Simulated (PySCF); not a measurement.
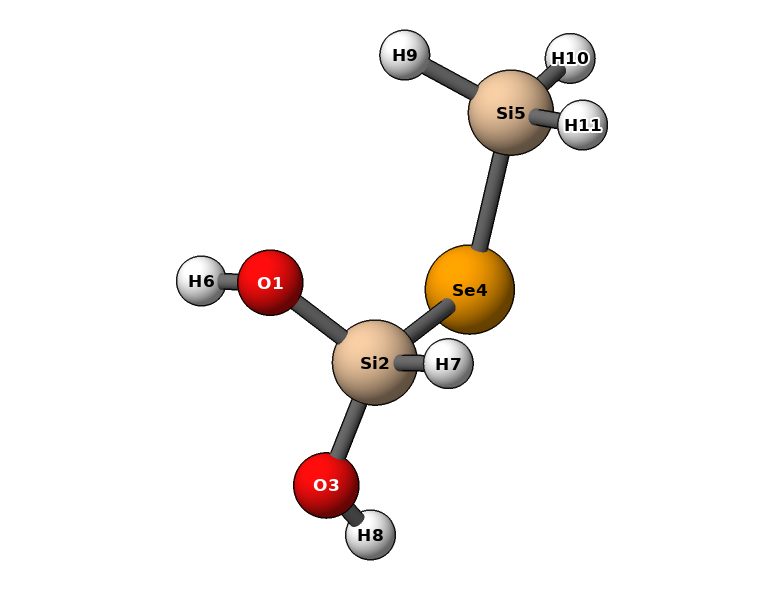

The questions are on isotropic NMR shieldings of the H atoms. The geometry was computed by an optimisation with GFN2-xTB. No frequency run is at hand to confirm it as a minimum. Level of theory: GIAO PBE0/pcSseg-1 NMR shielding, non-relativistic, gas phase (PySCF 2.14.0).

> Which H atom is the most shielded (lowest chemical shift)?

H8 (29.69 ppm).

> Which H atom is the least shielded (highest chemical shift)?

H7 (26.22 ppm).

> How wide is the range of H shifts?

3.47 ppm.

List the isotropic NMR shieldings of the H atoms.

```json
{"atom": "H6", "σ (ppm)": "29.33"}
{"atom": "H7", "σ (ppm)": "26.22"}
{"atom": "H8", "σ (ppm)": "29.69"}
{"atom": "H9", "σ (ppm)": "26.95"}
{"atom": "H10", "σ (ppm)": "27.12"}
{"atom": "H11", "σ (ppm)": "26.97"}
```

The geometry is semi-empirical. Around Se, Si such bond lengths and angles can be off by a tenth of an ångström or more and by several degrees, and values that hang on the shape move with them.

Timing: the PBE0/pcSseg-1 NMR shielding run behind this (11 atoms in its input) took 31 s on one thread of Arm Neoverse N1, with a peak memory of 0.81 GiB. The host was shared with other jobs, which can slow a run.
